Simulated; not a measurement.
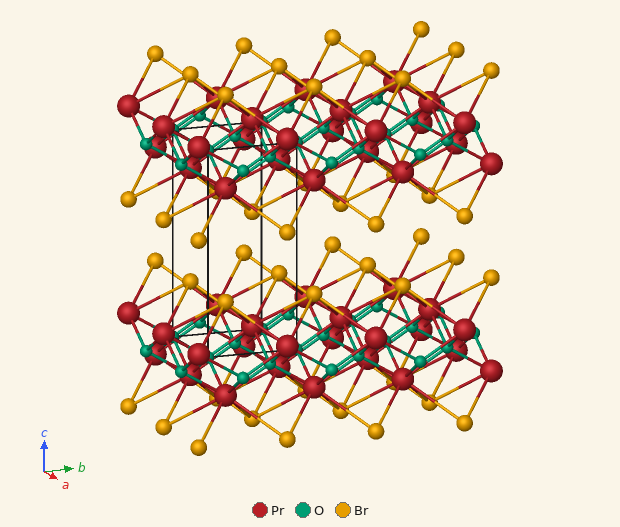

System PrBrO (space group P4/nmm, No. 129); source of the atomic positions: coordinates from a relaxation with the program, DFT, PAW plane waves, pbe+U; the starting structure was generated, so it need not be a known form of this composition.

Bonds are taken as Br–Pr below 3.7 Å and O–Pr below 2.7 Å; no other contact counts. Simplification: prune 0- and 1-connected atoms, fold 2-connected ones into links.

> What kind of net remains, and which atoms are its nodes?

A trinodal (4,4,8)-connected, two-periodic (layers) net: O is a 4-connected node; Br is a 4-connected node; Pr is an 8-connected node, in the ratio 1:1:1.

> How do the layers lie?

The layers lie parallel to (001).

> Give the point symbol of each node (shortest cycle at each angle).

O: 4^6; Br: 4^4.6^2; Pr: 4^16.6^12.

The simplified net, drawn on the atoms' positions. Nodes are coloured by element. One layer is drawn. Edges to nodes outside the piece are drawn as stubs.

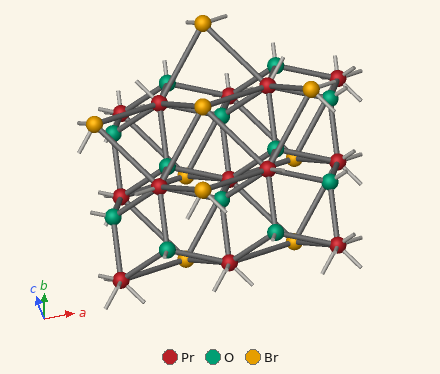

The run behind this (6 atoms in its input) took 3 min on 2 threads of Intel Xeon Platinum 8488C (Sapphire Rapids), with a peak memory of 0.68 GiB. Command: `dft run input.yaml --threads 2 --pin off --max-ram 4096MiB --backend cpu --events-out ev --progress --plain --runs-dir out`. The host was shared, and the program was a development build.
